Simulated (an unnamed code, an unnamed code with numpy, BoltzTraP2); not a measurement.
## RbNaF2 (invented, alpha-NaFeO2 type): Seebeck coefficient, 900 K against p-type doping, fitted and tested on a withheld row

System: RbNaF2 (invented, alpha-NaFeO2 type), 1 Na, 1 Rb and 2 F in the cell, space group R-3m. Cell as run: a = 6.237, b = 6.237, c = 6.237 Å, angles 32.4, 32.4, 32.4°, 4 atoms. From the study “Carriers in RbNaF2 (invented, alpha-NaFeO2 type)”.

Method: DFT LDA, scalar-relativistic, plane waves, PAW (unnamed code). Settings shared by all rows: cutoff 420 eV. Semilocal functionals usually give gaps that are too small, and light masses that are too light along with them. Spin–orbit coupling is left out, which can shift and split bands of the heavier elements. The structure was built on a prototype and is not known to exist; its stability against other structures was not tested.

Boltzmann transport in rigid bands with a constant relaxation time, without phonon drag. Mean of the diagonal.

Computed values, one withheld:

| p-type doping (cm⁻³) | Seebeck coefficient, 900 K (μV/K) |
| --- | --- |
| 1.000e17 | ? |
| 1.000e18 | 968.2 |
| 3.000e18 | 873.5 |
| 1.000e19 | 769.7 |
| 3.000e19 | 675.1 |
| 1.000e20 | 571.3 |
| 3.000e20 | 476.7 |
| 1.000e21 | 373.1 |

Fit the rows given and predict the Seebeck coefficient, 900 K at p-type doping = 1.000e17 cm⁻³.

**Law.** For a non-degenerate semiconductor the Seebeck coefficient moves by (k/e) ln 10 = 198 μV/K for each decade of carriers, a straight line in log10 n. Only rows with |S| over 200 μV/K (a picked bound, near the onset of degeneracy) and past any maximum of |S| are used. In symbols, S = c0 + c1 log10 n, with Seebeck coefficient, 900 K in μV/K.

**Fit.** Least squares on 7 rows: the means are 19.4901 for log10 n and 672.514 for the value; the sums about the means are Sxx = 7.00091 and Sxy = -1388.83. So c1 = Sxy/Sxx = -198.378 and c0 = 672.514 − c1 × 19.4901 = 4538.94.

| p-type doping (cm⁻³) | log10 n | computed | fit | computed − fit |
| --- | --- | --- | --- | --- |
| 1.000e18 | 18 | 968.2 | 968.14 | 0.06 |
| 3.000e18 | 18.477 | 873.5 | 873.51 | -0.01 |
| 1.000e19 | 19 | 769.7 | 769.76 | -0.06 |
| 3.000e19 | 19.477 | 675.1 | 675.13 | -0.03 |
| 1.000e20 | 20 | 571.3 | 571.38 | -0.08 |
| 3.000e20 | 20.477 | 476.7 | 476.75 | -0.05 |
| 1.000e21 | 21 | 373.1 | 373.00 | 0.10 |

The slope is -198 μV/K a decade, 100 % of the non-degenerate 198.

**Prediction.** At p-type doping = 1.000e17 cm⁻³, log10 n = 17, so the law predicts 1166.51 μV/K. The computed value is 1166.6 μV/K, 0.09 above the prediction (under 0.1 % of it). The row lies beyond the fitted rows, so this is an extrapolation. The miss is 1.4 times the rms residual of the fit, 0.06.

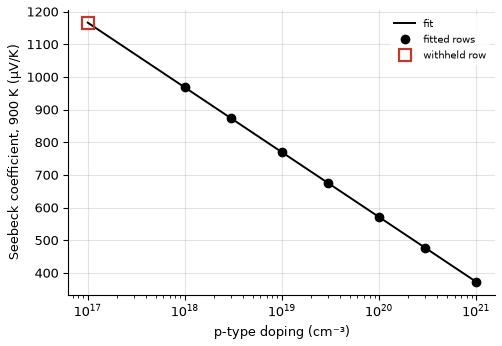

The rows, the fitted law and the withheld row.

Wall times in the study that this comes from, which may hold more runs than are used here (unnamed code, LDA, RbNaF2, 4 atoms, cutoff 420 eV), all on 2 threads of AMD EPYC 9R45 (Zen 5), shared host:

| run | k-mesh | dense mesh | runs | wall time |
| --- | --- | --- | --- | --- |
| SCF | 6×6×6 | – | 1 | 0.49 s |
| cell relaxation | 6×6×6 | – | 1 | 3.3 s |
| cell relaxation | 9×9×9 | – | 2 | 4.2 to 5.4 s each |
| SCF, dense-mesh levels and bands, from a saved state | 9×9×9 | 18×18×18 | 1 | 5.8 s |
| SCF and states at listed k-points, from a saved state | 9×9×9 | – | 1 | 2.3 s |

[Hosts, paths, dates, database ids (printed as entryN), source tags and the programs' standing remarks are cut or masked in the printed files.]
